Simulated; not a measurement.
# Electrostatic potential of three layers of puckered GeSe

Three layers of puckered GeSe between vacuum on both sides (PBE-D3(BJ), 10 × 12 k-points in the plane). The curve is the electrostatic potential energy of an electron, averaged over planes parallel to the surface; zero is the valence edge.

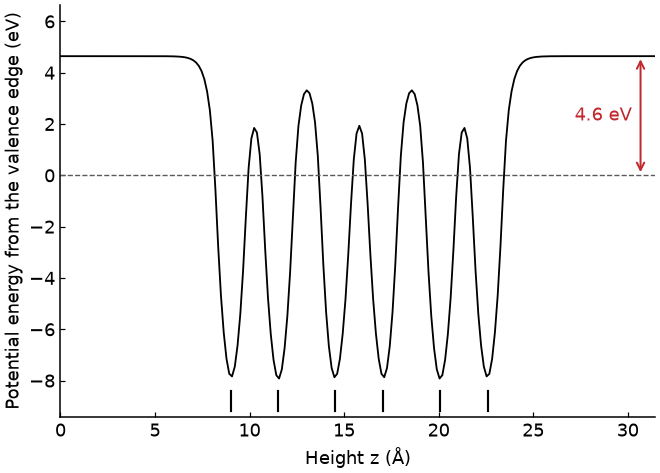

Away from the layers the potential is flat, and its height above the valence edge is the ionisation energy: 4.6 eV on both faces. The ticks at the foot mark the six atomic layers, 13.6 Å from the first to the last. Near the atoms the curve depends on how their cores are smoothed; only its flat parts count here. PBE puts the valence edge too high as a rule, so measured ionisation energies tend to be larger. The sheet is a model: the run doesn't tell whether it can be made.

Unless a measurement is named, the values are calculated.

Run time: 2.7 min on 4 threads of Intel Xeon Platinum 8259CL at 2.50GHz (Skylake/Cascade Lake), shared host (SCF, bands and DOS, PBE-D3(BJ), GeSe, 12 atoms, k-mesh 10×12×1, cutoff 420 eV).
